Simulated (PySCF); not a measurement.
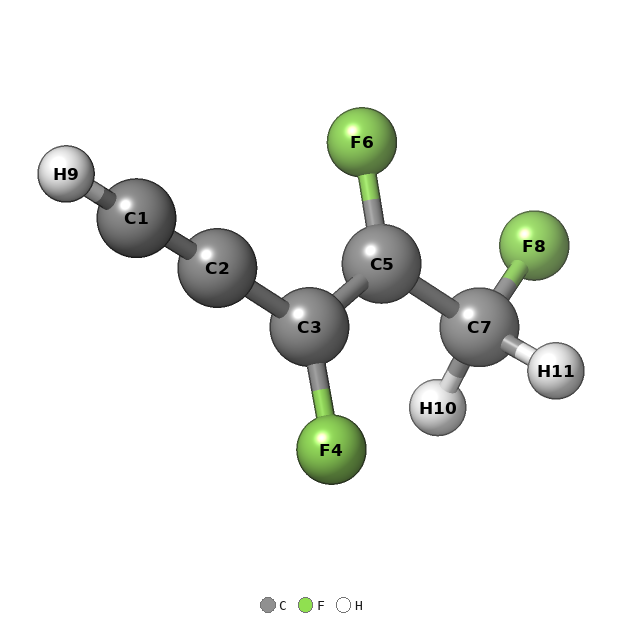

Charge +1, doublet. Computed geometry: GFN2-xTB optimisation. No frequency run is at hand to confirm it as a minimum. Level of theory: UKS B3LYP, pcH-1 on C F H, non-relativistic (PySCF 2.14.0).

Give the isotropic hyperfine couplings (Fermi-contact term alone) of C1, C2, C3, F4, C5, F6, C7, F8, H9, H10, H11.

```tsv
atom	isotope	a_iso (MHz)
C1	13C	28.4
C2	13C	−33.1
C3	13C	9.6
F4	19F	49.8
C5	13C	18.6
F6	19F	76.4
C7	13C	−17.2
F8	19F	5.2
H9	1H	−30.6
H10	1H	89.3
H11	1H	89.9
```

Run time: the PySCF run behind this (11 atoms in its input) needed 44 s of wall time on one thread of AMD EPYC 7B13, with a peak memory of 0.88 GiB. The host was shared with other jobs.
